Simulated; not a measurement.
# Electrostatic potential of Ba/W(100)

A slab of Ba/W(100) between vacuum on both sides (PBE, 5 × 5 k-points in the plane). The curve is the electrostatic potential energy of an electron, averaged over planes parallel to the surface; zero is the Fermi level.

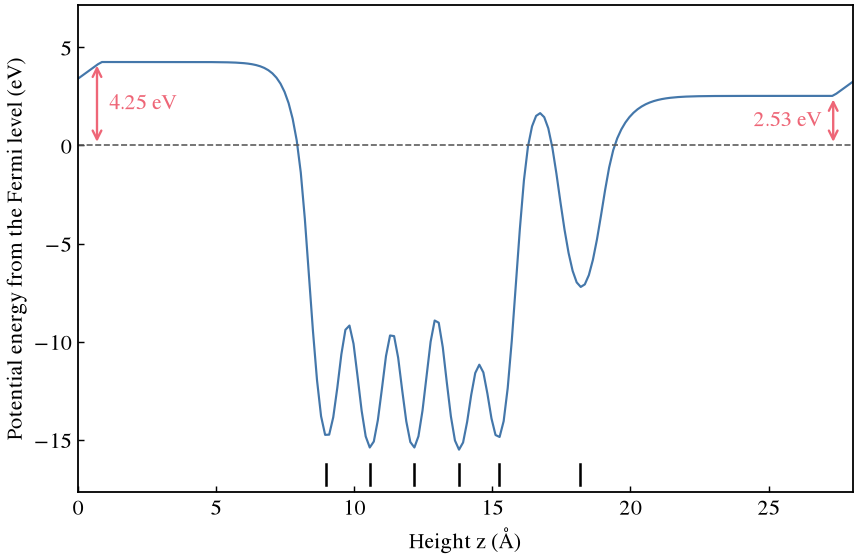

Away from the slab the potential is flat, and its height above the Fermi level is the work function: 2.53 eV on the upper face and 4.25 eV on the lower one. The difference of 1.72 eV is the step that the slab's dipole makes between its two sides. The kink at the cell's edge is the counter-step of the dipole correction. The ticks at the foot mark the six atomic layers, the adsorbate among them, 9.2 Å from the first to the last. There is one Ba atom to 20.0 Å² of surface. Ba sits on the upper face alone, on top of metal atoms; whether it would rather sit elsewhere isn't told here. The lower face is bare. Near the atoms the curve depends on how their cores are smoothed; only its flat parts count here. With so few layers the work function can still change by about a tenth of an eV as the slab grows.

Unless a measurement is named, the values are calculated.

Run time: 7.9 min on 4 threads of Arm Neoverse V1, shared host (relaxation of atoms and DOS, PBE, BaW10, 22 atoms, k-mesh 5×5×1, cutoff 420 eV).
